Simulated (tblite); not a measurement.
**C5H12FNSi: geometry relaxation**

The run: geometry relaxation of C5H12FNSi. Method and program: GFN2-xTB geometry optimisation, gas phase (tblite 0.8.0).

It belongs to a series of runs on one base structure; here: Si replaced by C.

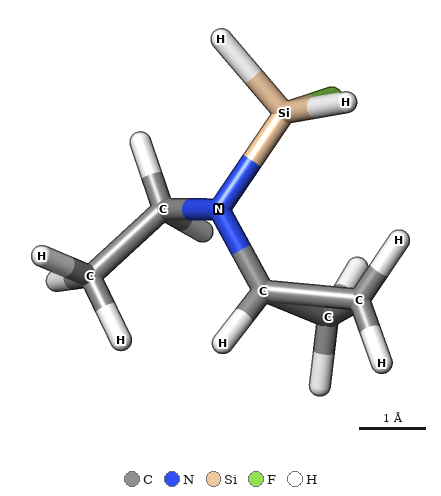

**Figure 1.** The starting structure (stick view, seen at a tilt).

**Input**
```
{"job": {"kind": "relax", "xc": "GFN2-xTB", "basis": "xTB"}, "charge": 0, "multiplicity": 1}
C     -1.974400    -1.098100    -0.905000
C     -1.376600     0.218200    -0.428800
N     -0.429600    -0.063300     0.681700
Si    -0.101600     1.516200     1.430600
F      0.263000     2.735100     0.356200
C      0.665000    -0.758900     0.132300
C      1.573800    -0.135200    -0.894800
C      2.102200    -0.477900     0.520100
H     -1.139900    -1.777000    -1.160100
H     -2.655400    -1.555100    -0.134400
H     -2.547800    -0.848900    -1.833500
H     -0.815500     0.631100    -1.282200
H     -2.107700     0.946600    -0.080100
H     -1.389100     1.918100     2.056800
H      0.848600     1.446500     2.556900
H      0.474600    -1.867000     0.084600
H      1.816500    -0.816300    -1.723600
H      1.599400     0.964300    -1.047100
H      2.850800    -1.315900     0.449900
H      2.338600     0.348100     1.217500
```

The first line tells a small driver script what to run in tblite; the rest is the geometry in Å.

Command:
```bash
OMP_NUM_THREADS=1 python <driver script> task.json out
```

**The program's output**
```
step      E/eV     max force
  0    -714.14541    2.521
  1    -714.45096    1.317
  2    -714.66684    0.851
  3    -714.72507    0.675
  4    -714.79095    0.595
  5    -714.83810    0.596
  6    -714.87881    0.391
  7    -714.89725    0.312
  8    -714.90922    0.258
  9    -714.91779    0.243
 10    -714.92718    0.232
 11    -714.93756    0.255
 12    -714.94856    0.215
 13    -714.95837    0.211
 14    -714.96705    0.198
 15    -714.97656    0.323
 16    -714.98787    0.374
 17    -714.99872    0.272
 18    -715.00720    0.218
 19    -715.01419    0.199
 20    -715.02204    0.278
 21    -715.03200    0.309
 22    -715.04196    0.228
 23    -715.04947    0.189
 24    -715.05510    0.159
 25    -715.06119    0.221
 26    -715.06854    0.262
 27    -715.07585    0.224
 28    -715.08185    0.174
 29    -715.08695    0.168
 30    -715.09216    0.205
 31    -715.09659    0.219
 32    -715.10063    0.195
 33    -715.10367    0.107
 34    -715.10643    0.090
 35    -715.10856    0.105
 36    -715.11171    0.116
 37    -715.11387    0.101
 38    -715.11580    0.094
 39    -715.11777    0.112
 40    -715.11994    0.106
 41    -715.12199    0.102
 42    -715.12382    0.111
 43    -715.12563    0.114
 44    -715.12775    0.120
 45    -715.13024    0.117
 46    -715.13266    0.095
 47    -715.13458    0.103
 48    -715.13605    0.133
 49    -715.13750    0.136
 50    -715.13919    0.118
 51    -715.14145    0.090
 52    -715.14281    0.094
 53    -715.14443    0.111
 54    -715.14608    0.115
 55    -715.14777    0.093
 56    -715.14908    0.064
 57    -715.15007    0.071
 58    -715.15088    0.068
 59    -715.15166    0.061
 60    -715.15246    0.067
 61    -715.15325    0.080
 62    -715.15406    0.071
 63    -715.15496    0.072
 64    -715.15585    0.083
 65    -715.15674    0.075
 66    -715.15751    0.082
 67    -715.15826    0.077
 68    -715.15917    0.063
 69    -715.16052    0.078
 70    -715.16234    0.090
 71    -715.16429    0.081
 72    -715.16600    0.079
 73    -715.16737    0.083
 74    -715.16873    0.086
 75    -715.17047    0.100
 76    -715.17198    0.123
 77    -715.17360    0.088
 78    -715.17472    0.071
 79    -715.17567    0.079
 80    -715.17642    0.093
 81    -715.17734    0.066
 82    -715.17945    0.059
 83    -715.18002    0.070
 84    -715.18093    0.059
 85    -715.18150    0.059
 86    -715.18206    0.053
 87    -715.18250    0.059
 88    -715.18296    0.048
 89    -715.18329    0.034
 90    -715.18351    0.041
 91    -715.18373    0.035
 92    -715.18405    0.037
 93    -715.18440    0.041
 94    -715.18469    0.039
 95    -715.18490    0.036
 96    -715.18508    0.035
 97    -715.18528    0.038
 98    -715.18551    0.048
 99    -715.18575    0.036
100    -715.18599    0.034
101    -715.18622    0.041
102    -715.18650    0.043
103    -715.18686    0.045
104    -715.18727    0.054
105    -715.18760    0.040
106    -715.18787    0.031
107    -715.18804    0.028
108    -715.18819    0.032
109    -715.18832    0.034
110    -715.18845    0.024
111    -715.18856    0.024
112    -715.18867    0.026
113    -715.18881    0.034
114    -715.18902    0.038
115    -715.18934    0.050
116    -715.18976    0.051
117    -715.19018    0.047
118    -715.19049    0.047
119    -715.19072    0.039
120    -715.19099    0.040
121    -715.19134    0.042
122    -715.19177    0.036
123    -715.19198    0.035
124    -715.19228    0.035
125    -715.19269    0.046
126    -715.19326    0.061
127    -715.19381    0.057
128    -715.19421    0.064
129    -715.19454    0.060
130    -715.19496    0.064
131    -715.19568    0.075
132    -715.19735    0.081
133    -715.19827    0.082
134    -715.19943    0.066
135    -715.20013    0.064
136    -715.20077    0.103
137    -715.20167    0.055
138    -715.20255    0.047
139    -715.20307    0.044
140    -715.20340    0.042
141    -715.20362    0.038
142    -715.20382    0.027
143    -715.20397    0.030
144    -715.20411    0.030
145    -715.20421    0.017
146    -715.20428    0.016
147    -715.20432    0.019
148    -715.20435    0.023
149    -715.20439    0.015
150    -715.20444    0.013
151    -715.20448    0.016
152    -715.20452    0.017
153    -715.20457    0.015
154    -715.20463    0.018
155    -715.20470    0.022
156    -715.20478    0.029
157    -715.20489    0.031
158    -715.20508    0.040
159    -715.20543    0.050
160    -715.20603    0.059
161    -715.20689    0.072
162    -715.20796    0.066
163    -715.20873    0.085
164    -715.20800    0.154
165    -715.20886    0.098
166    -715.20871    0.105
167    -715.20983    0.034
168    -715.21006    0.039
169    -715.21066    0.075
170    -715.21128    0.077
171    -715.21209    0.053
172    -715.21272    0.062
173    -715.21356    0.044
174    -715.21412    0.088
175    -715.21368    0.130
176    -715.21494    0.079
177    -715.21532    0.070
178    -715.21592    0.043
179    -715.21649    0.037
180    -715.21687    0.037
181    -715.21692    0.090
182    -715.21737    0.026
183    -715.21749    0.030
184    -715.21770    0.041
185    -715.21785    0.027
186    -715.21804    0.021
187    -715.21811    0.022
188    -715.21816    0.014
189    -715.21820    0.012
190    -715.21823    0.009
```

**Trajectory as extended XYZ (Å, eV, eV/Å), 5 of the 191 frames kept, from step=0 to step=190**
```
20
Properties=species:S:1:pos:R:3:forces:R:3 step=0 energy=-714.14541
C    -1.9744   -1.0981   -0.9050   -0.9000   0.0370  -0.3590
C    -1.3766    0.2182   -0.4288    0.3810  -0.7460   0.2150
N    -0.4296   -0.0633    0.6817   -0.0120   2.5170  -0.1410
Si   -0.1016    1.5162    1.4306   -0.6340  -0.0720   0.6020
F     0.2630    2.7351    0.3562   -0.1350  -0.9270   0.8170
C     0.6650   -0.7589    0.1323    1.2350  -1.2260   0.7570
C     1.5738   -0.1352   -0.8948    0.5020   0.1130   0.8170
C     2.1022   -0.4779    0.5201    0.5880  -0.5220  -1.2370
H    -1.1399   -1.7770   -1.1601   -0.8360   0.2380   0.0880
H    -2.6554   -1.5551   -0.1344    0.7760   0.4040  -0.8550
H    -2.5478   -0.8489   -1.8335    0.2770  -0.5710   0.7650
H    -0.8155    0.6311   -1.2822   -0.1810   0.1850   0.1540
H    -2.1077    0.9466   -0.0801   -0.1870  -0.2410  -0.1560
H    -1.3891    1.9181    2.0568    0.4010  -0.0650  -0.4830
H     0.8486    1.4465    2.5569   -0.0450   0.0700  -0.6350
H     0.4746   -1.8670    0.0846    0.1080   1.0560  -0.3460
H     1.8165   -0.8163   -1.7236    0.2500   0.8260   0.3790
H     1.5994    0.9643   -1.0471   -0.5510  -1.1180  -0.3740
H     2.8508   -1.3159    0.4499   -0.9920   0.8460   0.7740
H     2.3386    0.3481    1.2175   -0.0440  -0.8040  -0.7830
20
Properties=species:S:1:pos:R:3:forces:R:3 step=48 energy=-715.13605
C    -2.0144   -1.0548   -0.8059   -0.0520  -0.0120   0.0410
C    -1.3473    0.3145   -0.6723   -0.0330  -0.0580  -0.0110
N    -0.2781    0.3156    0.3125   -0.0210   0.0560  -0.0070
Si   -0.2697    1.4277    1.6107    0.0070   0.0040  -0.0080
F     0.3477    2.8505    1.1342   -0.0340  -0.0300   0.0680
C     0.7609   -0.6268    0.0525   -0.0330   0.0200  -0.0500
C     1.7940   -0.3255   -0.9986    0.0290   0.0080  -0.0070
C     2.1774   -0.3616    0.4493   -0.0270   0.0110   0.0340
H    -1.3743   -1.7521   -1.3442   -0.0600   0.0480   0.0360
H    -2.2157   -1.4551    0.1868   -0.0360  -0.0120  -0.0530
H    -2.9558   -0.9654   -1.3455    0.0710   0.0150   0.0160
H    -0.9745    0.6276   -1.6585    0.0890  -0.0090   0.0980
H    -2.0876    1.0505   -0.3496    0.0190  -0.0480  -0.0480
H    -1.6412    1.7276    1.9907    0.0270   0.0370  -0.0200
H     0.6002    0.9826    2.6834   -0.0120  -0.0110  -0.0370
H     0.4285   -1.6596    0.1216    0.0400  -0.0170   0.0190
H     2.1258   -1.1168   -1.6530   -0.0050  -0.0050  -0.0050
H     1.7517    0.6480   -1.4622   -0.0040  -0.0140  -0.0310
H     2.7568   -1.1931    0.8200    0.0290  -0.0140  -0.0210
H     2.4103    0.5767    0.9250    0.0060   0.0310  -0.0100
20
Properties=species:S:1:pos:R:3:forces:R:3 step=95 energy=-715.18490
C    -2.1402   -0.9465   -0.6833    0.0180   0.0020   0.0000
C    -1.2545    0.2943   -0.7746    0.0090   0.0040   0.0010
N    -0.2198    0.3327    0.2400    0.0100   0.0100  -0.0070
Si   -0.3742    1.2079    1.7021   -0.0030  -0.0020  -0.0150
F     0.4932    2.5737    1.6387    0.0050  -0.0060   0.0020
C     0.8573   -0.5860    0.0410    0.0040   0.0160   0.0130
C     1.8160   -0.3641   -1.0933    0.0070   0.0140   0.0030
C     2.2579   -0.1326    0.3190   -0.0100  -0.0010   0.0200
H    -1.5594   -1.8443   -0.8748    0.0000  -0.0300  -0.0070
H    -2.5747   -1.0197    0.3107   -0.0190   0.0080   0.0000
H    -2.9378   -0.8858   -1.4194   -0.0060  -0.0170   0.0160
H    -0.7828    0.3311   -1.7633    0.0010  -0.0080   0.0060
H    -1.8740    1.1863   -0.6636    0.0170  -0.0020   0.0020
H    -1.7441    1.6641    1.8492   -0.0040  -0.0010   0.0080
H     0.2134    0.4760    2.8110   -0.0140   0.0090   0.0090
H     0.6217   -1.6217    0.2822   -0.0100   0.0140  -0.0060
H     2.1923   -1.2265   -1.6226   -0.0040   0.0060  -0.0130
H     1.6673    0.5057   -1.7140    0.0070   0.0020  -0.0070
H     2.9479   -0.8243    0.7786   -0.0200  -0.0160  -0.0250
H     2.3894    0.8905    0.6333    0.0130  -0.0040   0.0020
20
Properties=species:S:1:pos:R:3:forces:R:3 step=142 energy=-715.20382
C    -2.2197   -0.9465   -0.4758    0.0150  -0.0050   0.0100
C    -1.2633    0.1926   -0.8270   -0.0160   0.0000  -0.0080
N    -0.1864    0.3598    0.1313   -0.0020  -0.0030   0.0040
Si   -0.4362    1.1500    1.6313   -0.0010  -0.0110   0.0070
F     0.7478    2.2224    1.8641    0.0040  -0.0060   0.0050
C     0.9146   -0.5274   -0.0884   -0.0040   0.0070   0.0060
C     1.9329   -0.1676   -1.1339   -0.0030  -0.0070  -0.0090
C     2.2976   -0.1319    0.3195    0.0020   0.0120  -0.0040
H    -1.6891   -1.8946   -0.4369   -0.0010  -0.0040   0.0060
H    -2.6720   -0.7622    0.4960    0.0070  -0.0040  -0.0020
H    -3.0064   -1.0236   -1.2223    0.0150   0.0150  -0.0050
H    -0.8185    0.0087   -1.8099    0.0010   0.0050  -0.0050
H    -1.8257    1.1277   -0.8769    0.0010  -0.0080   0.0000
H    -1.6506    1.9397    1.5274    0.0130  -0.0050  -0.0080
H    -0.3347    0.2898    2.8045   -0.0050   0.0070  -0.0040
H     0.6662   -1.5836    0.0040   -0.0160  -0.0010   0.0040
H     2.3433   -0.9508   -1.7529   -0.0150  -0.0090  -0.0200
H     1.8077    0.7773   -1.6399    0.0140   0.0000   0.0120
H     2.9496   -0.9014    0.7058   -0.0060   0.0110   0.0060
H     2.4378    0.8323    0.7769   -0.0030   0.0080   0.0050
20
Properties=species:S:1:pos:R:3:forces:R:3 step=190 energy=-715.21823
C    -2.1342   -0.9789   -0.4944    0.0010   0.0070  -0.0030
C    -1.2343    0.2182   -0.7967    0.0000   0.0020  -0.0040
N    -0.1689    0.4053    0.1695   -0.0070   0.0000  -0.0060
Si   -0.5196    1.1283    1.6847   -0.0060  -0.0060   0.0020
F     0.8721    1.6321    2.3129    0.0030   0.0020  -0.0020
C     0.9396   -0.4819   -0.0170   -0.0020   0.0000   0.0030
C     1.8461   -0.2586   -1.1943    0.0070   0.0050   0.0040
C     2.3340    0.0171    0.1949   -0.0030  -0.0020   0.0010
H    -1.5588   -1.9013   -0.4978   -0.0040   0.0000  -0.0010
H    -2.5959   -0.8594    0.4828    0.0010  -0.0050   0.0000
H    -2.9159   -1.0566   -1.2459    0.0050  -0.0050   0.0010
H    -0.7830    0.0926   -1.7860   -0.0030   0.0010   0.0010
H    -1.8413    1.1263   -0.8091    0.0000   0.0000   0.0020
H    -1.3187    2.3140    1.4204    0.0050   0.0020  -0.0020
H    -1.0523    0.2672    2.7394    0.0050  -0.0010   0.0030
H     0.7477   -1.5189    0.2550   -0.0060  -0.0010   0.0050
H     2.2263   -1.1195   -1.7236   -0.0020   0.0030   0.0030
H     1.6446    0.5932   -1.8256    0.0040   0.0010   0.0010
H     3.0512   -0.6552    0.6404    0.0020   0.0020  -0.0020
H     2.4562    1.0466    0.4873    0.0010  -0.0030  -0.0070
```

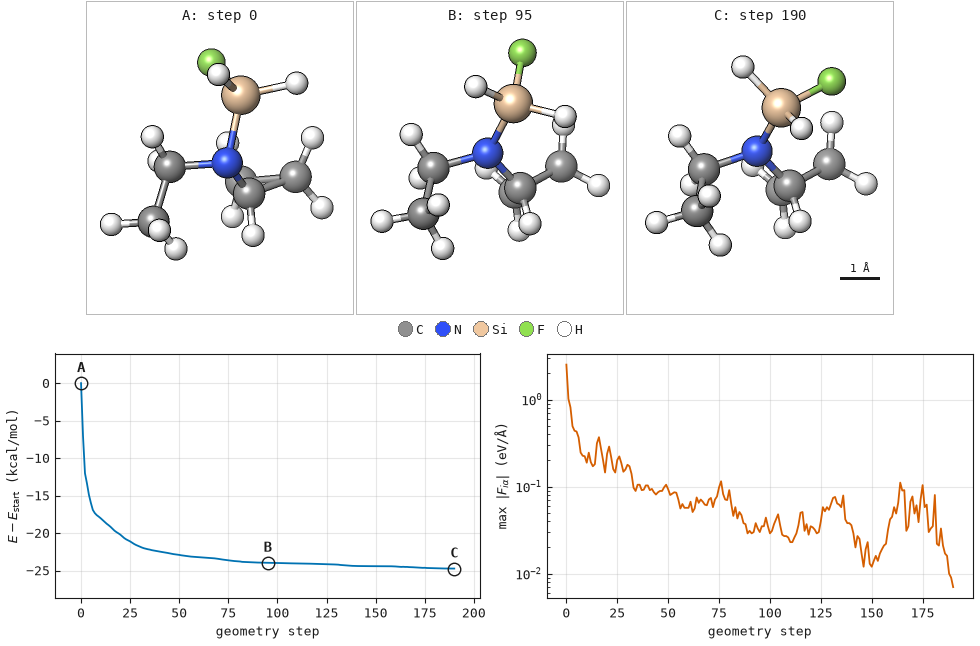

**Figure 2.** Frames of the relaxation (ball-and-stick view, seen at a tilt) above the curves, on which the letters mark them (steps are counted from 0).

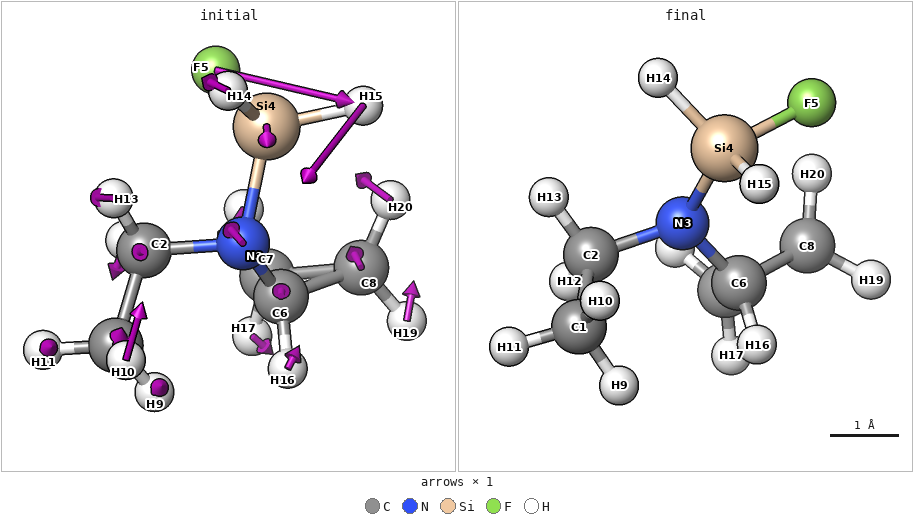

**Figure 3.** Before (left) and after (right) the relaxation, at one scale (ball-and-stick view, seen at a tilt). The pink arrows give the displacements, at true length. The energy falls by 24.7 kcal/mol in 190 geometry steps. Largest force component: 2.5 eV/Å at the start, 0.007 eV/Å at the end. The atom that moves furthest after the best rigid fit is F5 (2.40 Å). By element the largest moves are F 2.40 Å, H 2.26 Å, N 0.74 Å, Si 0.64 Å, C 0.60 Å. Among the contacts that change: N3–Si4 1.779 → 1.715 Å, Si4–F5 1.665 → 1.608 Å, C7–C8 1.549 → 1.498 Å, C8–H19 1.126 → 1.079 Å. Among the angles that change: C2–N3–Si4 105.3° → 119.5°, F5–Si4–H15 112.7° → 102.6°, H14–Si4–H15 104.4° → 114.3°. (Atoms are counted from 1 in the order of the input.)

**Key numbers**

- outcome: converged
- total energy: −715.2182 eV
- hardware: 1 CPU thread, shared host
- wall time: 2.4 s
- peak memory: 0.18 GiB

Hardware: one thread of Arm Neoverse N1. The machine was shared with other jobs.
